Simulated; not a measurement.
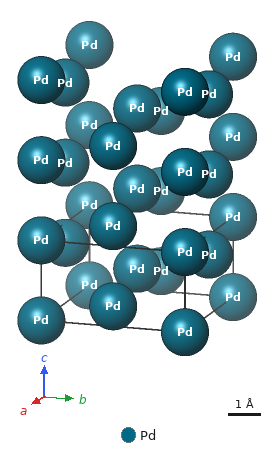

Starting structure of crystalline Pd (built on the beta-tin_141 type) (coarse preliminary run). Style: spheres-only. Shown: the conventional cell (2 times the calculation's cell), repeated 1 × 1 × 3 with one cell outlined, slightly off an axis. Lengths and directions refer to the drawn axes.

Case: beta-tin type (I4_1/amd, No. 141).

These are results of DFT PBEsol, scalar-relativistic, plane waves, PAW, not measurements.

Input file:
```yaml
crystal:
  lattice:
    - [-2.4181207287, 2.4181207287, 1.3191294947]
    - [2.4181207287, -2.4181207287, 1.3191294947]
    - [2.4181207287, 2.4181207287, -1.3191294947]
  atoms:
    - { symbol: Pd, position: [0.0, 0.0, 0.0] }
    - { symbol: Pd, position: [0.75, 0.25, 0.5] }
basis:
  ecutwfc: 420
kpoints:
  mp_grid: { grid: [8, 8, 8] }
hamiltonian:
  xc: pbesol
scf:
  occupations: { method: gaussian, width: 0.1 }
  lower_state_search: "off"
output:
  forces: true
  stress: true
  eigenvalues: true
relax:
  adjacent_minimum: "off"
  f_tol: 0.04
  max_steps: 70
  cell: { stress_tol: 0.4 }
```

Where does the relaxation end?

Answer. The energy falls by 13.7 meV per atom in 3 accepted moves (4 points after the start). All forces vanish by symmetry, so only the cell relaxes. Pressure: 7.06 GPa at the start and 0.01 GPa at the end. The SCF was repeated once at an unchanged geometry on a basis and grid sized afresh for the cell, which shifted the energy by 0.2 meV per atom at most. No atom moves by more than 0.005 Å relative to the cell. The drawn cell changes as follows: a = b 4.836 → 4.914 Å (+1.6 %), c 2.638 → 2.654 Å (+0.6 %); the volume changes by +3.9 %. Near-neighbour distances that change, for instance: Pd1–Pd2 2.506 → 2.545 Å, Pd1–Pd1 2.638 → 2.654 Å. The space group stays I4_1/amd (No. 141).

The structure at the end:

```
Pd
1.0
    -2.45725    2.45725    1.32695
     2.45725   -2.45725    1.32695
     2.45725    2.45725   -1.32695
Pd
2
Cartesian
  2.4572 2.4572 1.3270
  0.0000 2.4572 0.6635
```

The end point in the same view:

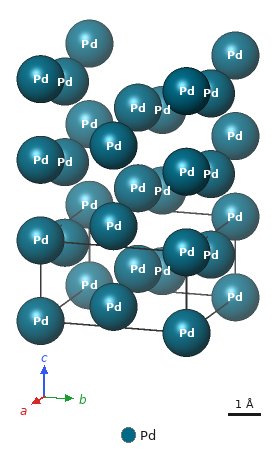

Time and hardware: the PBEsol cell relaxation behind this (2 atoms in its input) needed 6.2 s on one thread (processor not recorded). The program was a development build.
